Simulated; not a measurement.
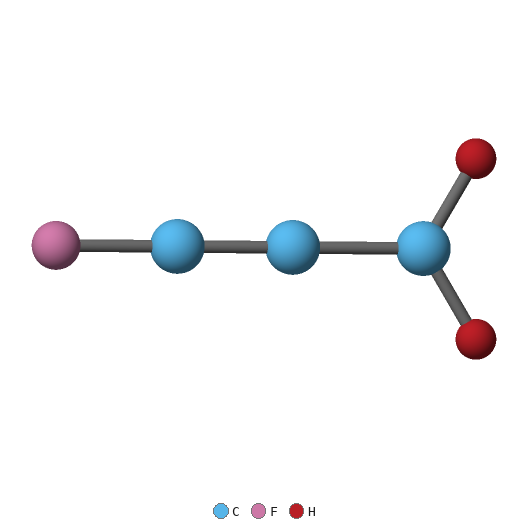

Simulated data, not a measurement (program: the program).

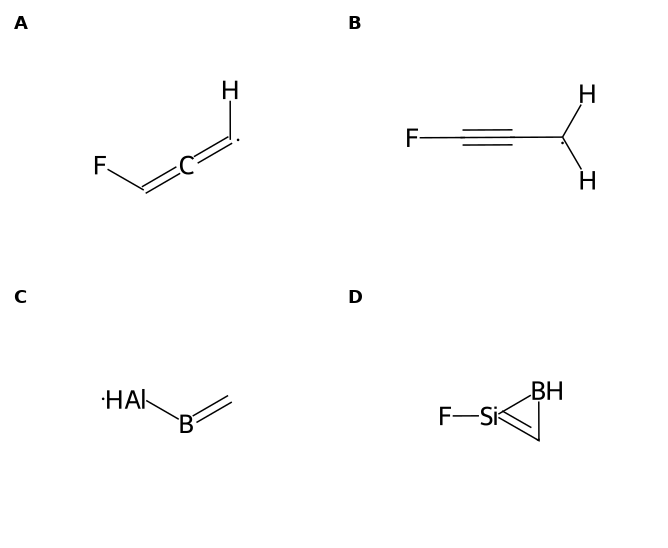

> The first picture shows one of the molecules drawn in the second. Which?

B, `[CH2]C#CF`.

Timing: 4 timed runs behind this (inputs of 6 atoms) took 19 to 46 s of wall time each, on 2 threads of Arm Neoverse V1 or Arm Neoverse V2. The hosts were shared, and the program was a development build.
